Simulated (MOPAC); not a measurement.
# C6H5NO (nitrosobenzene): PM3

What is the vertical ionisation energy of C6H5NO (nitrosobenzene) at PM3? 

Program for the calculation: MOPAC 23.2.5.

11 further runs of the same task are left out: 11 set aside as unsound or not needed.

### Step 1. The system as given

C6H5NO has 13 atoms, charge 0, and is taken as a singlet. SMILES: `O=Nc1ccccc1`. The shape was relaxed beforehand at PM3. This is one conformer, not always the lowest.

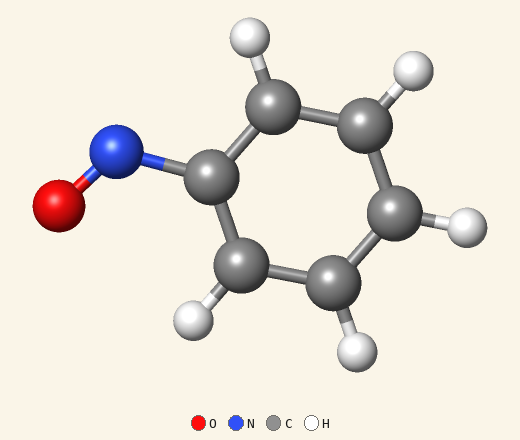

The structure, seen from a chosen angle (oxygen red, nitrogen blue, carbon grey, hydrogen white).

### Step 2. Vibrational wavenumbers at PM3

The input, mol.mop:

```
PM3 THERMO(298,398,100) FORCE AUX(PRECISION=9) THREADS=1
C6H5NO charge 0

O      0.482124 +1    -1.946482 +1     2.648767 +1
N     -0.125049 +1    -0.983114 +1     2.344507 +1
C     -0.049594 +1    -0.425592 +1     0.994360 +1
C     -0.785990 +1     0.743007 +1     0.770976 +1
C     -0.767076 +1     1.334068 +1    -0.487263 +1
C     -0.022275 +1     0.766934 +1    -1.516531 +1
C      0.708238 +1    -0.396214 +1    -1.292310 +1
C      0.698863 +1    -0.997105 +1    -0.039323 +1
H     -1.375015 +1     1.193413 +1     1.579559 +1
H     -1.341385 +1     2.248968 +1    -0.668064 +1
H     -0.010988 +1     1.236602 +1    -2.505991 +1
H      1.292654 +1    -0.840073 +1    -2.105336 +1
H      1.277072 +1    -1.914033 +1     0.130935 +1
```

Run with:

```
$ mopac mol.mop
```

mol.out:

```text
MOPAC v23.2.5
PM3 CALCULATION RESULTS

 *  PM3        - The PM3 Hamiltonian to be used
 *  FORCE      - FORCE CALCULATION SPECIFIED
 *  THREADS=1  - MULTI-THREADING NOT USED
 *  AUX        - OUTPUT AUXILIARY INFORMATION
 *  THERMO     - THERMODYNAMIC QUANTITIES TO BE CALCULATED
PM3 THERMO(298,398,100) FORCE AUX(PRECISION=9) THREADS=1
 C6H5NO charge 0

   ATOM   CHEMICAL          X               Y               Z
  NUMBER   SYMBOL      (ANGSTROMS)     (ANGSTROMS)     (ANGSTROMS)

     1       O          0.48212400  *  -1.94648200  *   2.64876700  *
     2       N         -0.12504900  *  -0.98311400  *   2.34450700  *
     3       C         -0.04959400  *  -0.42559200  *   0.99436000  *
[... 9 lines of this table left out ...]
    13       H          1.27707200  *  -1.91403300  *   0.13093500  *

          CARTESIAN COORDINATES

    NO.       ATOM           X           Y           Z

     1         O          0.4821     -1.9465      2.6488
     2         N         -0.1250     -0.9831      2.3445
     3         C         -0.0496     -0.4256      0.9944
[... 9 lines of this table left out ...]
    13         H          1.2771     -1.9140      0.1309

           Empirical Formula: C6 H5 N O  =    13 atoms

      MOLECULAR POINT GROUP   :   Cs

      RHF CALCULATION, NO. OF DOUBLY OCCUPIED LEVELS = 20

          HEAT OF FORMATION =      39.051546 KCALS/MOLE

          CARTESIAN COORDINATE DERIVATIVES

   NUMBER  ATOM         X            Y            Z

     1       O      0.040375    -0.004246    -0.064167
     2       N     -0.024552    -0.016002     0.059356
     3       C     -0.012847     0.025236    -0.004905
[... 9 lines of this table left out ...]
    13       H     -0.015307    -0.004061     0.024472

 DIPOLE           X         Y         Z       TOTAL
 POINT-CHG.     2.228     0.839    -0.002     2.381
 HYBRID        -0.379     1.237     0.002     1.293
 SUM            1.849     2.076     0.000     2.780

          GRADIENT NORM =   0.15024

          MOLECULAR WEIGHT =  107.11

          ROTATIONAL CONSTANTS IN CM(-1)

          A =    0.17845987   B =    0.05294773   C =    0.04083446

           PRINCIPAL MOMENTS OF INERTIA IN UNITS OF 10**(-40)*GRAM-CM**2

          A =      156.8574   B =      528.6865   C =      685.5179

          ORIENTATION OF MOLECULE IN FORCE CALCULATION

    NO.       ATOM         X         Y         Z

     1          O      -2.1466   -1.7328    0.0006
     2          N      -0.9679   -1.7328    0.0006
     3          C      -0.2025   -0.4863    0.0006
[... 9 lines of this table left out ...]
    13          H      -1.8796    0.8932    0.0747

    FIRST DERIVATIVES WILL BE USED IN THE CALCULATION OF SECOND DERIVATIVES

          ESTIMATED TIME TO COMPLETE CALCULATION =        0.61 SECONDS

    FOR POINT-GROUP Cs   THERE ARE   2 UNIQUE SYMMETRY FUNCTIONS.

 STEP:   1 TIME =     0.01 SECS, INTEGRAL =      0.01 TIME LEFT: 172799.98
 STEP:   2 TIME =     0.01 SECS, INTEGRAL =      0.02 TIME LEFT: 172799.98
 STEP:   3 TIME =     0.02 SECS, INTEGRAL =      0.04 TIME LEFT: 172799.95
 STEP:   4 TIME =     0.01 SECS, INTEGRAL =      0.05 TIME LEFT: 172799.95
 STEP:   5 TIME =     0.01 SECS, INTEGRAL =      0.05 TIME LEFT: 172799.94
 STEP:   6 TIME =     0.02 SECS, INTEGRAL =      0.08 TIME LEFT: 172799.91
 STEP:   7 TIME =     0.02 SECS, INTEGRAL =      0.09 TIME LEFT: 172799.90
 STEP:   8 TIME =     0.01 SECS, INTEGRAL =      0.10 TIME LEFT: 172799.89
 STEP:   9 TIME =     0.02 SECS, INTEGRAL =      0.12 TIME LEFT: 172799.88
 STEP:  10 TIME =     0.02 SECS, INTEGRAL =      0.13 TIME LEFT: 172799.86
 STEP:  11 TIME =     0.01 SECS, INTEGRAL =      0.14 TIME LEFT: 172799.85
 STEP:  12 TIME =     0.01 SECS, INTEGRAL =      0.15 TIME LEFT: 172799.84
 STEP:  13 TIME =     0.02 SECS, INTEGRAL =      0.16 TIME LEFT: 172799.83
 STEP:  14 TIME =     0.01 SECS, INTEGRAL =      0.17 TIME LEFT: 172799.82
 STEP:  15 TIME =     0.01 SECS, INTEGRAL =      0.18 TIME LEFT: 172799.81
 STEP:  16 TIME =     0.01 SECS, INTEGRAL =      0.19 TIME LEFT: 172799.80
 STEP:  17 TIME =     0.01 SECS, INTEGRAL =      0.20 TIME LEFT: 172799.80
 STEP:  18 TIME =     0.02 SECS, INTEGRAL =      0.21 TIME LEFT: 172799.78
 STEP:  19 TIME =     0.01 SECS, INTEGRAL =      0.22 TIME LEFT: 172799.77
 STEP:  20 TIME =     0.01 SECS, INTEGRAL =      0.23 TIME LEFT: 172799.77
 STEP:  21 TIME =     0.01 SECS, INTEGRAL =      0.23 TIME LEFT: 172799.76
 STEP:  22 TIME =     0.02 SECS, INTEGRAL =      0.25 TIME LEFT: 172799.74
 STEP:  23 TIME =     0.01 SECS, INTEGRAL =      0.26 TIME LEFT: 172799.73
 STEP:  24 TIME =     0.01 SECS, INTEGRAL =      0.27 TIME LEFT: 172799.73
 STEP:  25 TIME =     0.01 SECS, INTEGRAL =      0.27 TIME LEFT: 172799.72
 STEP:  26 TIME =     0.01 SECS, INTEGRAL =      0.28 TIME LEFT: 172799.71
 STEP:  27 TIME =     0.01 SECS, INTEGRAL =      0.29 TIME LEFT: 172799.70
 STEP:  28 TIME =     0.01 SECS, INTEGRAL =      0.30 TIME LEFT: 172799.70
 STEP:  29 TIME =     0.01 SECS, INTEGRAL =      0.30 TIME LEFT: 172799.69
 STEP:  30 TIME =     0.01 SECS, INTEGRAL =      0.31 TIME LEFT: 172799.68
 STEP:  31 TIME =     0.00 SECS, INTEGRAL =      0.31 TIME LEFT: 172799.68
 STEP:  32 TIME =     0.01 SECS, INTEGRAL =      0.32 TIME LEFT: 172799.67
 STEP:  33 TIME =     0.01 SECS, INTEGRAL =      0.33 TIME LEFT: 172799.66
 STEP:  34 TIME =     0.02 SECS, INTEGRAL =      0.34 TIME LEFT: 172799.65
 STEP:  35 TIME =     0.00 SECS, INTEGRAL =      0.34 TIME LEFT: 172799.65
 STEP:  36 TIME =     0.02 SECS, INTEGRAL =      0.36 TIME LEFT: 172799.63
 STEP:  37 TIME =     0.00 SECS, INTEGRAL =      0.36 TIME LEFT: 172799.63
 STEP:  38 TIME =     0.01 SECS, INTEGRAL =      0.37 TIME LEFT: 172799.62
 STEP:  39 TIME =     0.01 SECS, INTEGRAL =      0.38 TIME LEFT: 172799.62
[... 28 lines left out ...]
          HEAT OF FORMATION =      39.051546 KCALS/MOLE
[... 91 lines left out ...]
           MASS-WEIGHTED COORDINATE ANALYSIS (NORMAL COORDINATES)
[... 91 lines left out ...]
 TRANSITION DIPOLE   0.0253         C  7 -- C  8         +13.4% (191.5%)      0.0%
[... 7 lines left out ...]
 TRANSITION DIPOLE   0.0980         C  6 -- C  7         +12.7% (112.9%)      0.0%
[... 7 lines left out ...]
 TRANSITION DIPOLE   0.2367         C  7 -- C  8         +12.4% (195.3%)      0.7%
[... 7 lines left out ...]
 TRANSITION DIPOLE   0.0008         C  7 -- C  8         +23.9% (110.0%)      0.0%
[... 7 lines left out ...]
 TRANSITION DIPOLE   0.1720         C  5 -- C  6         +16.0% ( 73.9%)      0.0%
[... 7 lines left out ...]
 TRANSITION DIPOLE   0.0981         C  5 -- C  6         +12.2% (114.9%)      0.0%
[... 7 lines left out ...]
 TRANSITION DIPOLE   0.0861         C  7 -- C  8         +14.5% (114.6%)      0.1%
[... 7 lines left out ...]
 TRANSITION DIPOLE   0.4409         C  3 -- C  8         +16.9% ( 54.5%)      0.0%
[... 7 lines left out ...]
 TRANSITION DIPOLE   0.7096         C  4 -- C  5         +13.4% ( 82.9%)      0.0%
[... 7 lines left out ...]
 TRANSITION DIPOLE   0.6671         C  5 -- H 10         +24.0% ( 58.4%)      0.0%
[... 7 lines left out ...]
 TRANSITION DIPOLE   0.0045         C  7 -- H 12         +23.6% ( 54.4%)      0.0%
[... 7 lines left out ...]
 TRANSITION DIPOLE   1.0502         C  5 -- C  6         +15.6% ( 77.8%)      0.0%
[... 7 lines left out ...]
 TRANSITION DIPOLE   0.1927         C  4 -- H  9         +20.6% ( 50.2%)      0.0%
[... 7 lines left out ...]
 TRANSITION DIPOLE   0.0056         C  8 -- H 13         +19.2% ( 47.4%)      0.0%
[... 7 lines left out ...]
 TRANSITION DIPOLE   0.0276         C  7 -- H 12         +13.8% ( 41.2%)      0.0%
[... 7 lines left out ...]
 TRANSITION DIPOLE   0.2049         C  4 -- C  5         +14.8% ( 63.4%)      1.2%
[... 7 lines left out ...]
 TRANSITION DIPOLE   0.0641         C  8 -- H 13         +15.0% ( 45.4%)     11.7%
[... 7 lines left out ...]
 TRANSITION DIPOLE   0.4936         C  6 -- C  7         +12.4% ( 52.4%)     59.9%
[... 7 lines left out ...]
 TRANSITION DIPOLE   0.0582         C  6 -- H 11         +29.6% ( 55.0%)      0.0%
[... 7 lines left out ...]
 TRANSITION DIPOLE   0.0724         C  7 -- H 12         +28.0% ( 53.3%)      0.1%
[... 7 lines left out ...]
 TRANSITION DIPOLE   0.0520         C  4 -- H  9         +21.3% ( 54.5%)      0.0%
[... 7 lines left out ...]
 TRANSITION DIPOLE   1.3095         C  5 -- C  6         +15.4% ( 68.5%)    100.0%
[... 5 lines left out ...]
 VIBRATION         23   13A'          ATOM PAIR      ENERGY CONTRIBUTION    RADIAL
 FREQUENCY          1322.30         C  4 -- C  5         +15.8% ( 67.5%)     94.8%
 TRANSITION DIPOLE   1.8399         C  6 -- C  7         +15.2% ( 66.3%)     99.9%
 TRAVEL (Ang.)       0.1598         C  3 -- C  4         +12.1% ( 59.1%)     65.5%
 REDUCED MASS        1.9970         C  3 -- C  8         +12.0% ( 58.8%)     87.9%
 EFFECTIVE MASS     12.0756         N  2 -- C  3         +11.4% ( 57.2%)     84.4%
 FORCE CONSTANT      2.0573

 VIBRATION         24   14A'          ATOM PAIR      ENERGY CONTRIBUTION    RADIAL
 FREQUENCY          1545.24         C  4 -- C  5         +12.2% ( 51.5%)     99.8%
 TRANSITION DIPOLE   0.7418         C  3 -- C  4         +12.1% ( 51.3%)     29.8%
 TRAVEL (Ang.)       0.1666         C  7 -- C  8         +11.9% ( 50.8%)     99.9%
 REDUCED MASS        1.5731         C  3 -- C  8         +11.9% ( 50.8%)     26.5%
 EFFECTIVE MASS     10.9899         C  6 -- C  7         +11.0% ( 48.9%)     29.6%
 FORCE CONSTANT      2.2131         C  5 -- C  6         +11.0% ( 48.8%)     22.0%

 VIBRATION         25   15A'          ATOM PAIR      ENERGY CONTRIBUTION    RADIAL
 FREQUENCY          1567.31         C  3 -- C  8         +15.3% ( 56.6%)     65.2%
 TRANSITION DIPOLE   0.8227         C  3 -- C  4         +15.0% ( 56.1%)     60.4%
 TRAVEL (Ang.)       0.1590         C  5 -- C  6         +10.4% ( 46.6%)     73.0%
 REDUCED MASS        1.7026         C  6 -- C  7         +10.0% ( 45.9%)     67.0%
 EFFECTIVE MASS     10.6768
 FORCE CONSTANT      2.4643

 VIBRATION         26   16A'          ATOM PAIR      ENERGY CONTRIBUTION    RADIAL
 FREQUENCY          1777.80         C  3 -- C  8         +17.7% ( 58.1%)     99.1%
 TRANSITION DIPOLE   1.1562         C  5 -- C  6         +17.1% ( 57.0%)     98.3%
 TRAVEL (Ang.)       0.1247         C  3 -- C  4         +11.8% ( 47.3%)     65.3%
 REDUCED MASS        2.4399         C  6 -- C  7         +11.1% ( 45.9%)     64.3%
 EFFECTIVE MASS     11.9025
 FORCE CONSTANT      4.5435

 VIBRATION         27   17A'          ATOM PAIR      ENERGY CONTRIBUTION    RADIAL
 FREQUENCY          1781.79         C  7 -- C  8         +16.5% ( 56.1%)     95.3%
 TRANSITION DIPOLE   1.6077         C  4 -- C  5         +16.1% ( 55.4%)     95.5%
 TRAVEL (Ang.)       0.1264         C  3 -- C  4         +13.2% ( 50.2%)     75.0%
 REDUCED MASS        2.3694         C  6 -- C  7         +12.4% ( 48.6%)     77.0%
 EFFECTIVE MASS     11.8452
 FORCE CONSTANT      4.4320

 VIBRATION         28   18A'          ATOM PAIR      ENERGY CONTRIBUTION    RADIAL
 FREQUENCY          1992.04         O  1 -- N  2         +75.5% ( 99.2%)     99.9%
 TRANSITION DIPOLE   5.5166         N  2 -- C  3         +23.2% ( 55.0%)     15.9%
 TRAVEL (Ang.)       0.0682         C  3 -- C  8          +0.4% (  6.8%)     95.2%
 REDUCED MASS        7.2781         C  3 -- C  4          +0.3% (  6.3%)      8.3%
 EFFECTIVE MASS     14.8614
 FORCE CONSTANT     17.0163

 VIBRATION         29   19A'          ATOM PAIR      ENERGY CONTRIBUTION    RADIAL
 FREQUENCY          3044.50         C  8 -- H 13         +80.4% ( 91.1%)    100.0%
 TRANSITION DIPOLE   0.3314         C  7 -- H 12         +12.5% ( 35.9%)     99.9%
 TRAVEL (Ang.)       0.1838         C  4 -- H  9          +3.5% ( 19.0%)    100.0%
 REDUCED MASS        0.6558         C  7 -- C  8          +1.4% ( 11.8%)      7.2%
 EFFECTIVE MASS      1.5074
 FORCE CONSTANT      3.5816

 VIBRATION         30   20A'          ATOM PAIR      ENERGY CONTRIBUTION    RADIAL
 FREQUENCY          3048.37         C  4 -- H  9         +67.7% ( 83.6%)    100.0%
 TRANSITION DIPOLE   0.2889         C  5 -- H 10         +21.2% ( 46.8%)    100.0%
 TRAVEL (Ang.)       0.2104         C  6 -- H 11          +4.9% ( 22.4%)    100.0%
 REDUCED MASS        0.4998         C  7 -- H 12          +2.1% ( 14.6%)    100.0%
 EFFECTIVE MASS      1.5079
 FORCE CONSTANT      2.7366

 VIBRATION         31   21A'          ATOM PAIR      ENERGY CONTRIBUTION    RADIAL
 FREQUENCY          3055.52         C  6 -- H 11         +58.1% ( 77.4%)    100.0%
 TRANSITION DIPOLE   0.2916         C  4 -- H  9         +13.3% ( 37.1%)    100.0%
 TRAVEL (Ang.)       0.2431         C  7 -- H 12         +12.4% ( 35.8%)     99.9%
 REDUCED MASS        0.3734         C  8 -- H 13          +6.9% ( 26.7%)    100.0%
 EFFECTIVE MASS      1.5080
 FORCE CONSTANT      2.0541

 VIBRATION         32   22A'          ATOM PAIR      ENERGY CONTRIBUTION    RADIAL
 FREQUENCY          3065.40         C  7 -- H 12         +43.7% ( 67.1%)    100.0%
 TRANSITION DIPOLE   0.6375         C  5 -- H 10         +39.9% ( 64.2%)    100.0%
 TRAVEL (Ang.)       0.2484         C  4 -- H  9          +7.8% ( 28.4%)     99.9%
 REDUCED MASS        0.3565         C  8 -- H 13          +5.1% ( 22.9%)     99.9%
 EFFECTIVE MASS      1.5378
 FORCE CONSTANT      1.9738

 VIBRATION         33   23A'          ATOM PAIR      ENERGY CONTRIBUTION    RADIAL
 FREQUENCY          3075.92         C  6 -- H 11         +33.3% ( 58.5%)    100.0%
 TRANSITION DIPOLE   0.3696         C  5 -- H 10         +29.4% ( 55.0%)    100.0%
 TRAVEL (Ang.)       0.2850         C  7 -- H 12         +26.3% ( 52.0%)    100.0%
 REDUCED MASS        0.2699         C  4 -- H  9          +4.4% ( 21.3%)     99.9%
 EFFECTIVE MASS      1.5976
 FORCE CONSTANT      1.5046

      SYMMETRY NUMBER FOR POINT-GROUP Cs  =  1

          SYSTEM IS A GROUND STATE

 C6H5NO charge 0

          MOLECULE IS NOT LINEAR

          THERE ARE 33 GENUINE VIBRATIONS IN THIS SYSTEM
          THIS THERMODYNAMICS CALCULATION IS LIMITED TO
          MOLECULES WHICH HAVE NO INTERNAL ROTATIONS

                    CALCULATED THERMODYNAMIC PROPERTIES
                                          *
   TEMP. (K)   PARTITION FUNCTION   H.O.F.    ENTHALPY  HEAT CAPACITY ENTROPY
                                   KCAL/MOL   CAL/MOLE    CAL/K/MOL  CAL/K/MOL

 298.00  VIB.     0.1481D+02                  2268.1771    17.6828    12.9673
         ROT.     0.2690D+06                   888.2803     2.9808    27.8255
         INT.     0.3983D+07                  3156.4574    20.6636    40.7929
[... 13 lines of this table left out ...]
         TOT.                       41.980    7565.2742    32.7996    89.1368

   *: NOTE: HEATS OF FORMATION ARE RELATIVE TO THE
            ELEMENTS IN THEIR STANDARD STATE AT 298K
              (=  Standard Enthalpy of Formation).

            Hvib:  Zero-point energy is not included.
                   frequencies of less than zero cm-1 are not included.
            Hrot = (3/2)RT
            Htra = (3/2)RT + pV = (5/2)RT

            Heat capacity is Cp, not Cv

           FORCE CONSTANT IN CARTESIAN COORDINATES (Millidynes/A)

    ATOM   CHEMICAL       X               Y               Z
   NUMBER   SYMBOL  FORCE CONSTANT  FORCE CONSTANT  FORCE CONSTANT

      1       O       17.847711        1.032947        0.042266
      2       N       18.379848        5.272036        0.234984
      3       C       12.202473       11.672442        2.179164
[... 9 lines of this table left out ...]
     13       H        5.046572        0.845227        0.363285

 *                    *
 * JOB ENDED NORMALLY *
 *                    *

 TOTAL JOB TIME:             0.41 SECONDS

 == MOPAC DONE ==
```

Wall time 0.43 s (1 thread of Arm Neoverse N1, shared host).

(Continued in part 2 of 2.)
